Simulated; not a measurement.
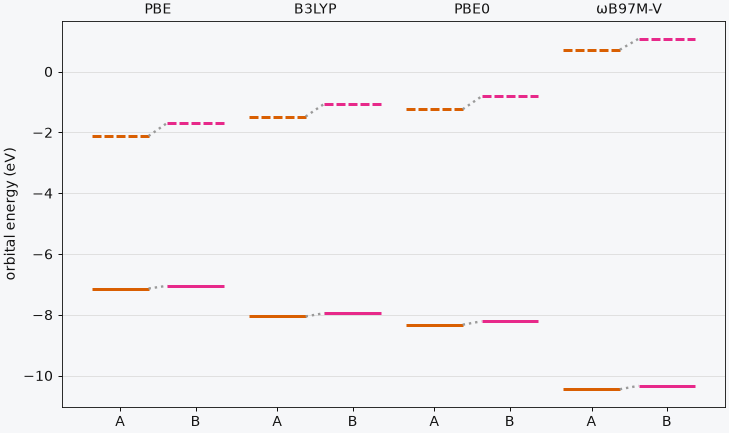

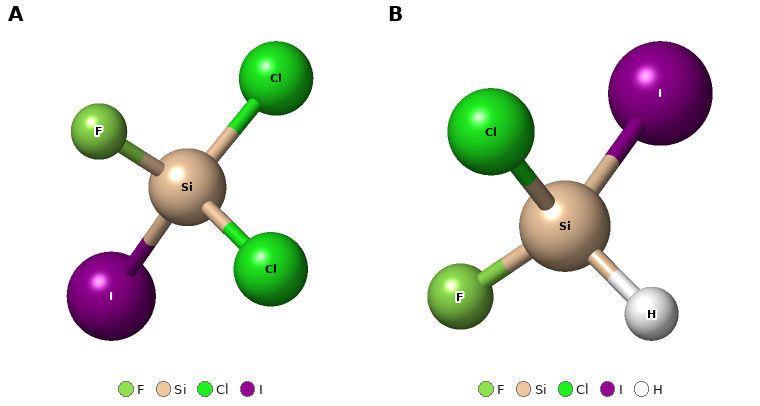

One change: A, SiICl₂F (SMILES F[Si](Cl)(Cl)I), becomes B, SiHIClF (SMILES F[Si@H](Cl)I). Cl on Si is replaced by H. HOMO (solid) and LUMO (dashed) computed in def2-TZVPP at PBE0-D4/def2-TZVP geometries, both minima by their frequencies, gas phase. Empty levels above zero depend strongly on the basis.

Question: What does the change do to HOMO and LUMO?

Answer: PBE: the HOMO rises by 0.09 eV, the LUMO rises by 0.44 eV, and the separation goes from 5.02 to 5.36 eV. B3LYP: the HOMO rises by 0.11 eV, the LUMO rises by 0.42 eV, and the separation goes from 6.57 to 6.89 eV. PBE0: the HOMO rises by 0.11 eV, the LUMO rises by 0.42 eV, and the separation goes from 7.09 to 7.40 eV. ωB97M-V: the HOMO rises by 0.11 eV, the LUMO rises by 0.36 eV, and the separation goes from 11.17 to 11.42 eV.

Question: Do the functionals agree on the effect?

Answer: They agree on the direction for both levels; the HOMO shift lies between 0.09 and 0.11 eV and the LUMO shift between 0.36 and 0.44 eV, while the separations themselves differ by up to 6.2 eV between functionals.

Note: core potentials past krypton; spin-orbit coupling is left out, and with I it can shift these values.
